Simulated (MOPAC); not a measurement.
# Frequency calculation, with input and output: InN$_{2}$H$_{4}$Cl (part 1 of 3)

The run: frequency calculation of InN$_{2}$H$_{4}$Cl. Method and program: PM7-HH, closed shell, dispersion built in (MOPAC 23.2.5).

The geometry was optimised with PM7-HH.

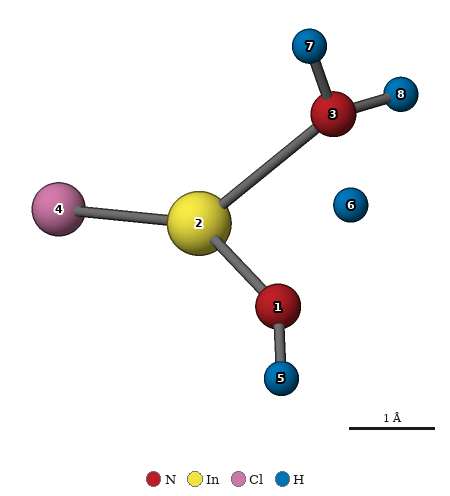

**Figure 1.** The structure as given in the input (ball-and-stick view, seen at a tilt; atoms are numbered from 1 in the order of the input). Sticks mark near contacts. Bond lengths as drawn: Cl–In 2.38 Å, H–N 0.98 to 1.02 Å and In–N 1.95 to 2.23 Å.

### Results in brief

```csv
quantity,value
outcome,converged
heat of formation,53.86 kcal/mol
basis functions,25
zero-point energy,0.044155 hartree
"wavenumbers, lowest and highest",1454i and 2872 cm⁻¹
hardware,"1 thread of Intel Xeon (Granite Rapids), 96 GiB of memory available, shared host"
wall time,5.7 s
peak memory,0.11 GiB
```

### Remarks

MOPAC's energies along a path are heats of formation.

### Input file (calc.mop)
```
PM7-HH FORCE SINGLET THERMO AUX(PRECISION=6) T=10M THREADS=1
ClH4InN2

N      0.385518 +1     1.159700 +1     0.485273 +1
In    -0.396374 +1    -0.222194 +1    -0.648621 +1
N      0.881629 +1    -1.185951 +1     0.909917 +1
Cl    -1.762320 +1    -0.913541 +1    -2.469553 +1
H      0.431608 +1     2.123238 +1     0.633059 +1
H      1.067684 +1     0.077663 +1     1.265318 +1
H      1.742133 +1    -1.642583 +1     0.612054 +1
H      0.423887 +1    -1.736199 +1     1.634718 +1
```

Run as:
```bash
mopac calc.mop
```

### Log
```
MOPAC v23.2.5
PM7-HH CALCULATION RESULTS

 *  PM7        - The PM7 Hamiltonian to be used
 *  SINGLET    - SPIN STATE DEFINED AS A SINGLET
 *  FORCE      - FORCE CALCULATION SPECIFIED
 *  THREADS=1  - MULTI-THREADING NOT USED
 *  AUX        - OUTPUT AUXILIARY INFORMATION
 *  THERMO     - THERMODYNAMIC QUANTITIES TO BE CALCULATED
PM7-HH FORCE SINGLET THERMO AUX(PRECISION=6) T=10M THREADS=1
 ClH4InN2

   ATOM   CHEMICAL          X               Y               Z
  NUMBER   SYMBOL      (ANGSTROMS)     (ANGSTROMS)     (ANGSTROMS)

     1       N          0.38551800  *   1.15970000  *   0.48527300  *
     2      In         -0.39637400  *  -0.22219400  *  -0.64862100  *
     3       N          0.88162900  *  -1.18595100  *   0.90991700  *
     4      Cl         -1.76232000  *  -0.91354100  *  -2.46955300  *
     5       H          0.43160800  *   2.12323800  *   0.63305900  *
     6       H          1.06768400  *   0.07766300  *   1.26531800  *
     7       H          1.74213300  *  -1.64258300  *   0.61205400  *
     8       H          0.42388700  *  -1.73619900  *   1.63471800  *

          CARTESIAN COORDINATES

    NO.       ATOM           X           Y           Z

     1         N          0.3855      1.1597      0.4853
     2        In         -0.3964     -0.2222     -0.6486
     3         N          0.8816     -1.1860      0.9099
     4        Cl         -1.7623     -0.9135     -2.4696
     5         H          0.4316      2.1232      0.6331
     6         H          1.0677      0.0777      1.2653
     7         H          1.7421     -1.6426      0.6121
     8         H          0.4239     -1.7362      1.6347

           Empirical Formula: H4 N2 In Cl  =     8 atoms

      MOLECULAR POINT GROUP   :   Cs

 SINGLET STATE CALCULATION

      RHF CALCULATION, NO. OF DOUBLY OCCUPIED LEVELS = 12

 ALL CONVERGERS ARE NOW FORCED ON
 SHIFT=10, PULAY ON, CAMP-KING ON
 AND ITERATION COUNTER RESET

          HEAT OF FORMATION =      53.857142 KCALS/MOLE

          CARTESIAN COORDINATE DERIVATIVES

   NUMBER  ATOM         X            Y            Z

     1       N      0.023710    -0.002167     0.003377
     2      In     -0.009807    -0.003814    -0.003461
     3       N     -0.024357     0.024626     0.017311
     4      Cl     -0.007449     0.011429     0.004013
     5       H     -0.008607    -0.004771    -0.000831
     6       H     -0.007064    -0.002292    -0.005422
     7       H      0.010513    -0.002115     0.005896
     8       H      0.023066    -0.020895    -0.020884

 DIPOLE           X         Y         Z       TOTAL
 POINT-CHG.    -2.696     3.781    -0.003     4.644
 HYBRID        -0.071     0.379    -0.000     0.385
 SUM           -2.767     4.160    -0.003     4.996

          GRADIENT NORM =   0.06434

          TIME FOR SCF CALCULATION =    0.14

          TIME FOR DERIVATIVES     =    0.00

          MOLECULAR WEIGHT =  182.32

          ROTATIONAL CONSTANTS IN CM(-1)

          A =    0.30490408   B =    0.05713953   C =    0.04851123

           PRINCIPAL MOMENTS OF INERTIA IN UNITS OF 10**(-40)*GRAM-CM**2

          A =       91.8084   B =      489.9017   C =      577.0365

          ORIENTATION OF MOLECULE IN FORCE CALCULATION

    NO.       ATOM         X         Y         Z

     1          N      -2.1200    0.0224   -0.0003
     2         In      -0.1689    0.0224   -0.0003
     3          N      -0.9042    2.1320   -0.0003
     4         Cl       1.9264   -1.1042    0.0012
     5          H      -2.9068   -0.5550   -0.0001
     6          H      -2.0803    1.5200   -0.0003
     7          H      -0.7526    2.6947   -0.8358
     8          H      -0.7523    2.6945    0.8353

    FIRST DERIVATIVES WILL BE USED IN THE CALCULATION OF SECOND DERIVATIVES

          ESTIMATED TIME TO COMPLETE CALCULATION =        6.75 SECONDS

    FOR POINT-GROUP Cs   THERE ARE   2 UNIQUE SYMMETRY FUNCTIONS.

 ALL CONVERGERS ARE NOW FORCED ON
 SHIFT=10, PULAY ON, CAMP-KING ON
 AND ITERATION COUNTER RESET

 ALL CONVERGERS ARE NOW FORCED ON
 SHIFT=10, PULAY ON, CAMP-KING ON
 AND ITERATION COUNTER RESET

 STEP:   1 TIME =     0.28 SECS, INTEGRAL =      0.28 TIME LEFT:    599.58

 ALL CONVERGERS ARE NOW FORCED ON
 SHIFT=10, PULAY ON, CAMP-KING ON
 AND ITERATION COUNTER RESET

 ALL CONVERGERS ARE NOW FORCED ON
 SHIFT=10, PULAY ON, CAMP-KING ON
 AND ITERATION COUNTER RESET

 STEP:   2 TIME =     0.28 SECS, INTEGRAL =      0.56 TIME LEFT:    599.30

 ALL CONVERGERS ARE NOW FORCED ON
 SHIFT=10, PULAY ON, CAMP-KING ON
 AND ITERATION COUNTER RESET

 ALL CONVERGERS ARE NOW FORCED ON
 SHIFT=10, PULAY ON, CAMP-KING ON
 AND ITERATION COUNTER RESET

 STEP:   3 TIME =     0.31 SECS, INTEGRAL =      0.87 TIME LEFT:    598.99

 ALL CONVERGERS ARE NOW FORCED ON
 SHIFT=10, PULAY ON, CAMP-KING ON
 AND ITERATION COUNTER RESET

 ALL CONVERGERS ARE NOW FORCED ON
 SHIFT=10, PULAY ON, CAMP-KING ON
 AND ITERATION COUNTER RESET

 STEP:   4 TIME =     0.28 SECS, INTEGRAL =      1.15 TIME LEFT:    598.71

 ALL CONVERGERS ARE NOW FORCED ON
 SHIFT=10, PULAY ON, CAMP-KING ON
 AND ITERATION COUNTER RESET

 ALL CONVERGERS ARE NOW FORCED ON
 SHIFT=10, PULAY ON, CAMP-KING ON
 AND ITERATION COUNTER RESET

 STEP:   5 TIME =     0.28 SECS, INTEGRAL =      1.43 TIME LEFT:    598.43

 ALL CONVERGERS ARE NOW FORCED ON
 SHIFT=10, PULAY ON, CAMP-KING ON
 AND ITERATION COUNTER RESET

 ALL CONVERGERS ARE NOW FORCED ON
 SHIFT=10, PULAY ON, CAMP-KING ON
 AND ITERATION COUNTER RESET

 STEP:   6 TIME =     0.28 SECS, INTEGRAL =      1.71 TIME LEFT:    598.15

 ALL CONVERGERS ARE NOW FORCED ON
 SHIFT=10, PULAY ON, CAMP-KING ON
 AND ITERATION COUNTER RESET

 ALL CONVERGERS ARE NOW FORCED ON
 SHIFT=10, PULAY ON, CAMP-KING ON
 AND ITERATION COUNTER RESET

 STEP:   7 TIME =     0.28 SECS, INTEGRAL =      1.99 TIME LEFT:    597.87

 ALL CONVERGERS ARE NOW FORCED ON
 SHIFT=10, PULAY ON, CAMP-KING ON
 AND ITERATION COUNTER RESET

 ALL CONVERGERS ARE NOW FORCED ON
 SHIFT=10, PULAY ON, CAMP-KING ON
 AND ITERATION COUNTER RESET

 STEP:   8 TIME =     0.28 SECS, INTEGRAL =      2.27 TIME LEFT:    597.59

 ALL CONVERGERS ARE NOW FORCED ON
 SHIFT=10, PULAY ON, CAMP-KING ON
 AND ITERATION COUNTER RESET

 STEP:   9 TIME =     0.14 SECS, INTEGRAL =      2.41 TIME LEFT:    597.45

 ALL CONVERGERS ARE NOW FORCED ON
 SHIFT=10, PULAY ON, CAMP-KING ON
 AND ITERATION COUNTER RESET

 ALL CONVERGERS ARE NOW FORCED ON
 SHIFT=10, PULAY ON, CAMP-KING ON
 AND ITERATION COUNTER RESET

 STEP:  10 TIME =     0.28 SECS, INTEGRAL =      2.70 TIME LEFT:    597.16

 ALL CONVERGERS ARE NOW FORCED ON
 SHIFT=10, PULAY ON, CAMP-KING ON
 AND ITERATION COUNTER RESET

 ALL CONVERGERS ARE NOW FORCED ON
 SHIFT=10, PULAY ON, CAMP-KING ON
 AND ITERATION COUNTER RESET

 STEP:  11 TIME =     0.29 SECS, INTEGRAL =      2.98 TIME LEFT:    596.88

 ALL CONVERGERS ARE NOW FORCED ON
 SHIFT=10, PULAY ON, CAMP-KING ON
 AND ITERATION COUNTER RESET

 STEP:  12 TIME =     0.14 SECS, INTEGRAL =      3.12 TIME LEFT:    596.73

 ALL CONVERGERS ARE NOW FORCED ON
 SHIFT=10, PULAY ON, CAMP-KING ON
 AND ITERATION COUNTER RESET

 ALL CONVERGERS ARE NOW FORCED ON
 SHIFT=10, PULAY ON, CAMP-KING ON
 AND ITERATION COUNTER RESET

 STEP:  13 TIME =     0.28 SECS, INTEGRAL =      3.41 TIME LEFT:    596.45

 ALL CONVERGERS ARE NOW FORCED ON
 SHIFT=10, PULAY ON, CAMP-KING ON
 AND ITERATION COUNTER RESET

 ALL CONVERGERS ARE NOW FORCED ON
 SHIFT=10, PULAY ON, CAMP-KING ON
 AND ITERATION COUNTER RESET

 STEP:  14 TIME =     0.28 SECS, INTEGRAL =      3.69 TIME LEFT:    596.17

 ALL CONVERGERS ARE NOW FORCED ON
 SHIFT=10, PULAY ON, CAMP-KING ON
 AND ITERATION COUNTER RESET

 STEP:  15 TIME =     0.14 SECS, INTEGRAL =      3.83 TIME LEFT:    596.03

 ALL CONVERGERS ARE NOW FORCED ON
 SHIFT=10, PULAY ON, CAMP-KING ON
 AND ITERATION COUNTER RESET

 ALL CONVERGERS ARE NOW FORCED ON
 SHIFT=10, PULAY ON, CAMP-KING ON
 AND ITERATION COUNTER RESET

 STEP:  16 TIME =     0.29 SECS, INTEGRAL =      4.12 TIME LEFT:    595.74

 ALL CONVERGERS ARE NOW FORCED ON
 SHIFT=10, PULAY ON, CAMP-KING ON
 AND ITERATION COUNTER RESET

 ALL CONVERGERS ARE NOW FORCED ON
 SHIFT=10, PULAY ON, CAMP-KING ON
 AND ITERATION COUNTER RESET

 STEP:  17 TIME =     0.28 SECS, INTEGRAL =      4.40 TIME LEFT:    595.46

 ALL CONVERGERS ARE NOW FORCED ON
 SHIFT=10, PULAY ON, CAMP-KING ON
 AND ITERATION COUNTER RESET

 STEP:  18 TIME =     0.15 SECS, INTEGRAL =      4.55 TIME LEFT:    595.31

 ALL CONVERGERS ARE NOW FORCED ON
 SHIFT=10, PULAY ON, CAMP-KING ON
 AND ITERATION COUNTER RESET

 ALL CONVERGERS ARE NOW FORCED ON
 SHIFT=10, PULAY ON, CAMP-KING ON
 AND ITERATION COUNTER RESET

 STEP:  19 TIME =     0.28 SECS, INTEGRAL =      4.83 TIME LEFT:    595.03

 ALL CONVERGERS ARE NOW FORCED ON
 SHIFT=10, PULAY ON, CAMP-KING ON
 AND ITERATION COUNTER RESET

 STEP:  20 TIME =     0.14 SECS, INTEGRAL =      4.97 TIME LEFT:    594.89

 ALL CONVERGERS ARE NOW FORCED ON
 SHIFT=10, PULAY ON, CAMP-KING ON
 AND ITERATION COUNTER RESET

 ALL CONVERGERS ARE NOW FORCED ON
 SHIFT=10, PULAY ON, CAMP-KING ON
 AND ITERATION COUNTER RESET

 STEP:  21 TIME =     0.28 SECS, INTEGRAL =      5.25 TIME LEFT:    594.61
 STEP:  22                       INTEGRAL =      5.25 TIME LEFT:    594.61
 STEP:  23                       INTEGRAL =      5.25 TIME LEFT:    594.61
 STEP:  24                       INTEGRAL =      5.25 TIME LEFT:    594.61

(To convert to Hartree/Bohr^2, multiply by (10^(-21) x N x a0^2)/(4.184 x 627.51) =  0.0642)

           FORCE MATRIX IN MILLIDYNES/ANGSTROM

                  N  1      In  2       N  3      Cl  4       H  5       H  6
 ------------------------------------------------------------------------------
     N    1   8.492874
    In    2   3.866401   7.388626
     N    3   1.373258   1.660898   8.942812
    Cl    4   0.110544   2.286925   0.086018   2.375771
     H    5   4.324700   0.435589   0.124576   0.034424   4.585350
     H    6   1.192191   0.950611   1.358509   0.083439   0.141905   2.278445
     H    7   0.099097   0.264733   3.862143   0.015862   0.026859   0.338644
     H    8   0.098871   0.264981   3.862372   0.015928   0.026840   0.338416

                  H  7       H  8
 ------------------------------
     H    7   4.495350
     H    8   0.882181   4.495350

          HEAT OF FORMATION =      53.857142 KCALS/MOLE

          ZERO POINT ENERGY      27.707 KCAL/MOL

         NOTE: SYSTEM IS NOT A GROUND STATE, THEREFORE ZERO POINT
         ENERGY IS NOT MEANINGFULL. ZERO POINT ENERGY PRINTED
         DOES NOT INCLUDE THE  1 IMAGINARY FREQUENCIES

           NORMAL COORDINATE ANALYSIS (Total motion = 1 Angstrom)

   Root No.       1         2         3         4         5         6         7         8

                 1 A'      1 A"      2 A'      3 A'      4 A'      2 A"      5 A'      3 A"

               -1454.2      66.6      75.7     355.6     422.5     466.1     587.9     615.0

           1    0.0149    0.0000   -0.0269   -0.0447    0.0248    0.0000    0.0681    0.0000
           2   -0.0381   -0.0000    0.0943    0.1271    0.1330   -0.0000   -0.0931   -0.0000
           3    0.0000   -0.1319   -0.0001   -0.0001   -0.0000   -0.0147    0.0000   -0.0838
           4   -0.0026   -0.0000   -0.0275   -0.0186    0.0404   -0.0000   -0.0125   -0.0000
           5   -0.0025    0.0000   -0.0411   -0.0026   -0.0397    0.0000   -0.0164    0.0000
           6   -0.0000    0.0546   -0.0000   -0.0000    0.0000    0.0006   -0.0000    0.0038
           7   -0.0256    0.0000    0.1246   -0.1266   -0.1308   -0.0000    0.0238   -0.0000
           8    0.0080   -0.0000    0.0079    0.0569    0.0566    0.0000    0.2146    0.0000
           9   -0.0000   -0.0807    0.0001   -0.0000   -0.0000    0.0187    0.0000    0.0102
          10    0.0015    0.0000    0.0407    0.1396   -0.0787   -0.0000    0.0051    0.0000
          11   -0.0002   -0.0000    0.0860   -0.0735    0.0438   -0.0000   -0.0021   -0.0000
          12    0.0000   -0.0762    0.0000    0.0001   -0.0001    0.0009    0.0000   -0.0022
          13    0.0326    0.0001   -0.0743   -0.0583   -0.0024    0.0001    0.0226   -0.0002
          14   -0.0553   -0.0000    0.1593    0.1415    0.1674   -0.0000   -0.0291    0.0001
          15    0.0000   -0.2364   -0.0002   -0.0001   -0.0000   -0.1413   -0.0000    0.6278
          16    0.3750    0.0001    0.0777   -0.0907   -0.0581   -0.0001    0.0316   -0.0000
          17    0.7174   -0.0000    0.0872    0.0704    0.0611    0.0000   -0.1553    0.0000
          18    0.0001   -0.1714    0.0000   -0.0000    0.0000    0.2463    0.0000    0.0816
          19   -0.0075    0.0801    0.1700   -0.1290   -0.1499   -0.2032   -0.0432   -0.0908
          20    0.0217   -0.0334   -0.0047    0.0570    0.0613   -0.1579    0.2193   -0.0197
          21   -0.0137   -0.0891    0.0001    0.0003    0.0014   -0.1310    0.0061   -0.0213
          22   -0.0076   -0.0801    0.1699   -0.1290   -0.1499    0.2033   -0.0433    0.0908
          23    0.0217    0.0333   -0.0048    0.0570    0.0612    0.1579    0.2193    0.0197
          24    0.0137   -0.0892    0.0003   -0.0004   -0.0014   -0.1309   -0.0061   -0.0212

   Root No.       9        10        11        12        13        14        15        16

                 4 A"      6 A'      7 A'      8 A'      5 A"      9 A'     10 A'      6 A"

                 765.5     780.9     921.9    1064.0    1329.3    1692.4    1793.2    2710.7
```
